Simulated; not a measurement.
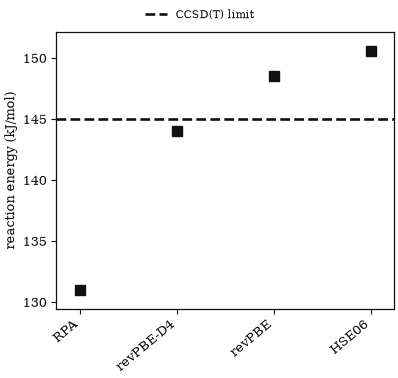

Electronic reaction energy of CH₆BGa (B[CH2][GaH2]) + CH₄O (CO) → C₂H₇GaO (CO[CH2][GaH2]) + BH₃ (B) (SMILES in brackets) at several levels (functionals in def2-TZVPP unless a basis is named), isolated molecules at PBE0-D4 triple-zeta geometries, minima by their frequencies, no zero-point or thermal terms. The line is frozen-core CCSD(T) at the basis limit (MP2 extrapolated from triple and quadruple zeta, plus CCSD(T) less MP2 in a smaller set). RPA holds a correlation term that converges slowly with the basis, so part of the distance to the limit is basis error. No dispersion term is added to revPBE and HSE06. The limit lies 4.0 kJ/mol from CCSD(T)/def2-TZVPP, so the line itself is uncertain by a part of that.

### Which level comes closest to the line (CCSD(T) limit), and which misses most?

Closest revPBE-D4 (144.0 kJ/mol), against 145.0 kJ/mol; farthest RPA (131.0 kJ/mol).

### Give the values.

```
        level  kJ/mol  less CCSD(T) limit
          RPA   131.0               −14.0
    revPBE-D4   144.0                −1.0
       revPBE   148.5                 3.5
        HSE06   150.6                 5.5
CCSD(T) limit   145.0                 0.0
```

Known limits of this run: no scalar relativity up to krypton; outer-core shells are correlated without core-valence functions, which makes the correlated values less sure; one conformer of each flexible molecule.
